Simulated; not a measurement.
**C₂H₂FN: trial inputs and their diagnosis**

3 inputs were typed for C₂H₂FN. Each is run as it stands; the log then has to tell whether the result can be used.

Computed with an electronic-structure code, Gaussian basis. Level: the settings change from run to run.

**1. The relaxed structure**

The geometry comes from an earlier relaxation with PBE0-D4 in a triple-zeta def2 set; it is a stationary point.

SMILES `N=C=CF`, 6 atoms, charge 0, spin multiplicity 1.

Atoms are counted from 1 here; the program's logs count them from 0.

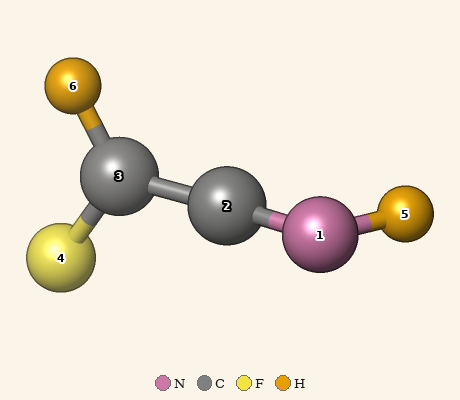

The structure; nitrogen pink, carbon grey, fluorine yellow, hydrogen amber; atoms are numbered from 1 in the order of the file.

**2. Attempt 1**

in.yaml

```yaml
crystal:
  periodic: [true, true, true]
  atoms:
    - {symbol: N, position_ang: [-0.136996, 1.325315, -0.904288]}
    - {symbol: C, position_ang: [0.041463, 0.368312, -0.252274]}
    - {symbol: C, position_ang: [0.311344, -0.642513, 0.647523]}
    - {symbol: F, position_ang: [0.987322, -1.729465, 0.287120]}
    - {symbol: H, position_ang: [-0.920179, 1.310059, -1.525863]}
    - {symbol: H, position_ang: [-0.091586, -0.666332, 1.641067]}
basis:
  gaussian: {orbitals: ANO-RCC-VTZP}
magnetization: {spin_polarized: true, initial_magnetization: 2}
hamiltonian: {xc: {name: r2SCAN50}, dispersion: d3bjatm}
```

On the command line:

```sh
dft run in.yaml --threads 2 --pin off --events-out ev --progress --plain --max-ram 4352MiB
```

Log:

```text
Error: YAML parse error: error: line 2 column 3: crystal: missing field `lattice` (a structure is typed as `lattice` and `atoms`, a molecule's as `atoms` in Å alone, or read from a run's directory, `checkpoint`)
 --> <input>:2:3
  |
1 | crystal:
2 |   periodic: [true, true, true]
  |   ^ crystal: missing field `lattice` (a structure is typed as `lattice` and `atoms`, a molecule's as `atoms` in Å alone, or read from a run's directory, `checkpoint`)
3 |   atoms:
4 |     - {symbol: N, position_ang: [-0.136996, 1.325315, -0.904288]}
  |
```

Run time: 0.05 s. Hardware: 2 threads of Intel Xeon 6975P-C, shared host.

What is wrong: The program refused the input. The molecule is marked periodic without a cell. It also asks for charge 0 and multiplicity 3, another species or state than the molecule above. Its coordinates are also moved off the relaxed structure. Cure: set periodic to false, or give a lattice, and set charge and spin to those of the species named.

**3. Attempt 2**

in.yaml

```yaml
crystal:
  periodic: [false, false, false]
  atoms:
    - {symbol: N, position_ang: [-0.137800, 1.303271, -0.925240]}
    - {symbol: C, position_ang: [0.006262, 0.329240, -0.202964]}
    - {symbol: C, position_ang: [0.257533, -0.630870, 0.650612]}
    - {symbol: F, position_ang: [1.008472, -1.692798, 0.308191]}
    - {symbol: H, position_ang: [-0.957250, 1.269610, -1.533695]}
    - {symbol: H, position_ang: [-0.135116, -0.642452, 1.656896]}
basis:
  gaussian: {orbitals: def2-SVP, final_grid: {core_spheres: 5, valence_spheres: 4, degree: 11}}
magnetization: {spin_polarized: true, initial_magnetization: 1}
hamiltonian: {xc: {name: RPBE}, dispersion: d3bj, pseudopotentials: {relativity: scalar}}
```

Launched as before.

Log:

```text
Error: a molecule whose nuclei and cores have a total charge of 30 cannot have a net charge of 0 together with 1 unpaired electrons
```

Wall time 0.05 s (2 threads of Intel Xeon 6975P-C, shared host).

What is wrong: The program refused the input. The number of unpaired electrons doesn't fit the electron count. Fix: make charge and initial_magnetization agree: an even electron count takes an even number of unpaired electrons.

**4. Attempt 3**

in.yaml

```yaml
crystal:
  periodic: [false, false, false]
  atoms:
    - {symbol: N, position_ang: [-0.137800, 1.303271, -0.925240]}
    - {symbol: C, position_ang: [0.006262, 0.329240, -0.202964]}
    - {symbol: C, position_ang: [0.257533, -0.630870, 0.650612]}
    - {symbol: F, position_ang: [1.008472, -1.692798, 0.308191]}
    - {symbol: H, position_ang: [-0.957250, 1.269610, -1.533695]}
    - {symbol: H, position_ang: [-0.135116, -0.642452, 1.656896]}
basis:
  gaussian: {orbitals: LANL2DZ, fitting: {mean_field: cc-pVTZ-jkfit}}
hamiltonian: {xc: {name: PBE0-DH}}
output: {forces: true}
```

Launched as before.

Log:

```text
Error: <dir> can't be read: No such file or directory (os error 2)
```

It took 0.05 s on 2 threads of Intel Xeon 6975P-C, shared host.

**Diagnosis.** The program refused the input before any cycle. It says: «<dir> can't be read: No such file or directory (os error 2)» The basis set isn't in the library under that name. What to do: name a listed orbital basis.

**5. Summary**

| attempt | level | ended | cause | time |
| --- | --- | --- | --- | --- |
| 1 | r2SCAN50/ANO-RCC-VTZP | refused | the molecule is marked periodic without a cell | 0.05 s |
| 2 | RPBE/def2-SVP | refused | the number of unpaired electrons doesn't fit the electron count | 0.05 s |
| 3 | PBE0-DH/LANL2DZ | refused | the basis set isn't in the library under that name | 0.05 s |

In words: 3 refused. A refusal costs next to no computing time.
